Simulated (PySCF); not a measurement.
**C3HfN3 (charge +1): density, localisation and related maps**

The calculation's input:

```
mol = gto.M(atom='''
Hf    -0.00000    -0.00000     0.67617
N      1.83664     0.00000    -0.07710
C      2.92931     0.00000    -0.58094
N     -0.91832     1.59057    -0.07710
C     -1.46466     2.53686    -0.58094
N     -0.91832    -1.59058    -0.07710
C     -1.46465    -2.53686    -0.58094''',
    basis={'Hf': 'def2-SVP', 'N': 'def2-SVP', 'C': 'def2-SVP'},
    ecp={'Hf': 'def2-SVP'},
    charge=1, spin=0)
mf = dft.RKS(mol, xc='PBE0')
mf.grids.atom_grid = (75, 302)  # f atoms: at least (60, 302), unpruned
mf = mf.density_fit()  # Hf def2-universal-JKFIT, N def2-universal-JKFIT, C def2-universal-JKFIT
mf.conv_tol = 1e-09; mf.max_cycle = 55
mf.kernel(dm0)
```

Run with:

```sh
OMP_NUM_THREADS=2 python run.py
```

Core potentials replace the inner electrons of Hf.

These are results of RKS PBE0, Hf def2-SVP with ECP60, N def2-SVP, C def2-SVP; non-relativistic Hamiltonian with scalar-relativistic core potentials where named; density fitting in PySCF 2.14.0, not measurements.

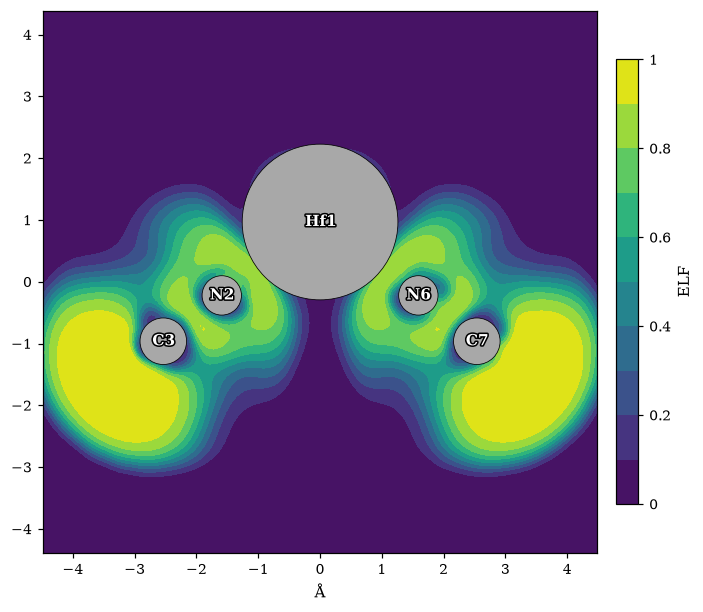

Figure 1. ELF on the plane of atoms N2, Hf1 and N6. Grey discs cover the atomic cores.

Question: What does the map show?

Answer: Atoms in the plane: Hf, N and C. C–N (1.20 Å): the ELF peaks at about 0.90 between the atoms; a short, multiple covalent bond. Hf–N (1.99 Å): the ELF peaks at about 0.90 in the valence shell of N, 0.6 Å from its nucleus, and drops to about 0.25 between the two atoms. The ELF also peaks beside C7 and C3, away from the bonds: lone-pair regions.

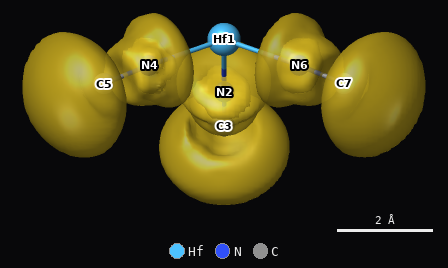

Figure 2. Isosurface of the ELF at 0.75 (yellow), seen from one side. Only the valence region is drawn (cores and ρ < 0.01 e/Å³ removed).

Question: What do the ELF domains correspond to?

Answer: The surface consists of three regions on N in which the atom's valence shell and bonds are merged and three lobes on C, pointing away from the bonds (lone pairs).

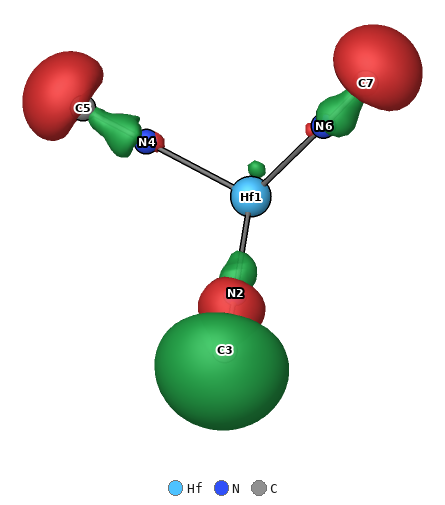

Figure 3. The HOMO at ±0.15 Å⁻³ᐟ² (green and red are the two phases), seen at a tilt.

Question: Describe this orbital and give its energy.

Answer: By Hirshfeld shares it lies mainly on C3 (about 55 %), C5 (about 15 %) and C7 (about 15 %). It is one of a degenerate set, so its orientation is arbitrary. Its energy is −13.87 eV.

Timing: the PySCF run behind this (7 atoms in its input) took 17 s on 2 threads of Arm Neoverse V1. The host was shared with other jobs, which can slow a run.
